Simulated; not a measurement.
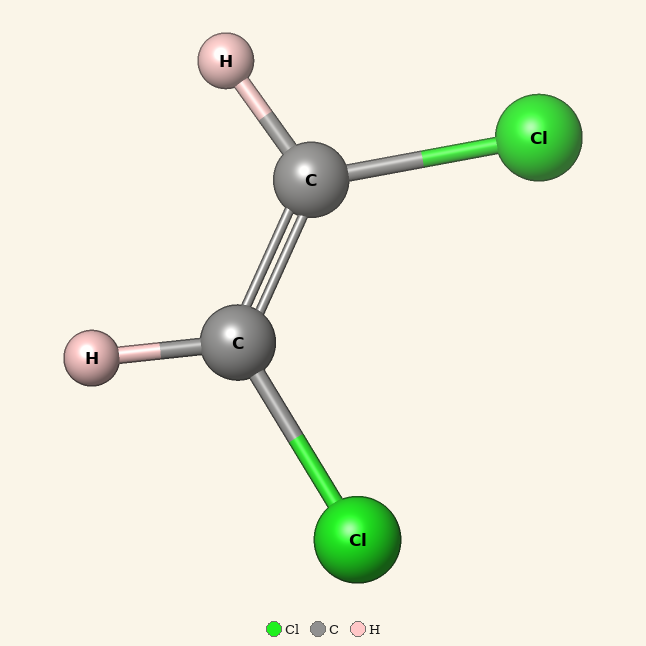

All atoms lie in one plane, which faces the viewer. Computed geometry: PBE0-D4/def2-TZVP optimisation.

**List the symmetry elements and name the point group.**

It has 1 C2 axis and 2 mirror planes, so the point group is C2v. The group has 4 operations. The geometry is achiral, and symmetry allows a dipole moment.

Timing: the PBE0-D4/def2-TZVP relaxation behind this (6 atoms in its input) needed 8 s of wall time on 4 threads of Arm Neoverse V2. The host was shared with other jobs. The program was a development build.
